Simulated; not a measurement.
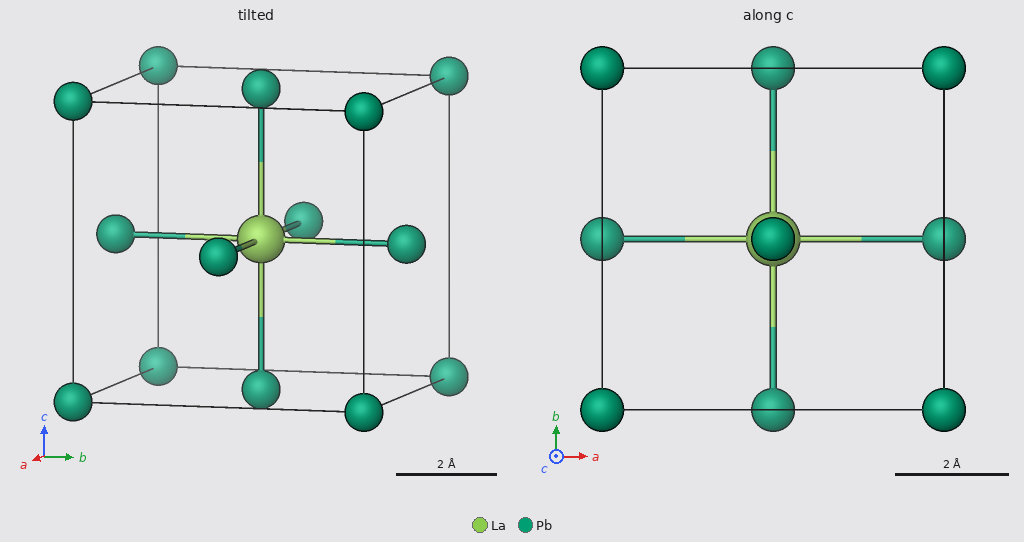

An orthographic ball-and-stick view of the structure, slightly off an axis and along the c axis. Atoms at the boundary of the conventional unit cell (the box) are drawn once for each face, edge or corner they touch. Cell: a = 6.09 Å, b = 6.09 Å, c = 6.09 Å, α = 90.00°, β = 90.00°, γ = 90.00°.

The cell started as a random cell made by a generator, so it need not be a real form of the compound. Earlier steps of the study, as a rule a relaxation of our own, may have changed the cell and positions, so they can lie some per cent off the listed ones. A calculation with the program used it as input.

> Explain the picture.

This is LaPb₄. Space group: Pm-3m (No. 221). Lattice: primitive cubic. In the cell are 1 La, 4 Pb, which makes 1 formula unit. La is surrounded by six Pb in an octahedral arrangement at about 3.0 Å. Pb takes two kinds of site: 3c with two La in a linear arrangement at about 3.0 Å; 1a with no bonds drawn. The bonds build a three-dimensional framework; some Pb atoms get no bond from the drawing's distance rule.

Setup: DFT PBE, scalar-relativistic, plane waves, PAW; an energy cutoff of 420 eV, k-grid 6×6×6, Gaussian smearing of 0.1 eV, no spin polarisation.

> Is the electronic structure metallic or gapped?

A metal: bands cross the Fermi level.

> How are the electrons shared out in a Bader analysis?

La +0.92 e; Pb -0.40 to +0.28 e.

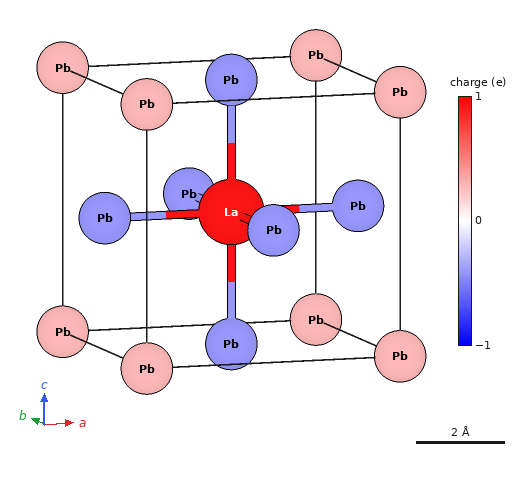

The atoms coloured by those charges. The run's cell of 5 atoms is drawn.

> Is the structure relaxed at this level of theory?

Yes. All forces vanish to within 0.01 eV/Å. The pressure is 0.0 GPa, close to zero.

The PBE single point behind this (5 atoms in its input) needed 3.7 min of wall time on one thread of Intel Xeon at 2.5 GHz (Skylake/Cascade Lake), with a peak memory of 0.78 GiB. The command was `dft run input.yaml --threads 1 --pin off --max-ram 2560MiB --backend cpu --events-out ev --progress --plain --runs-dir out`. The host was shared with other jobs. The program was a development build.
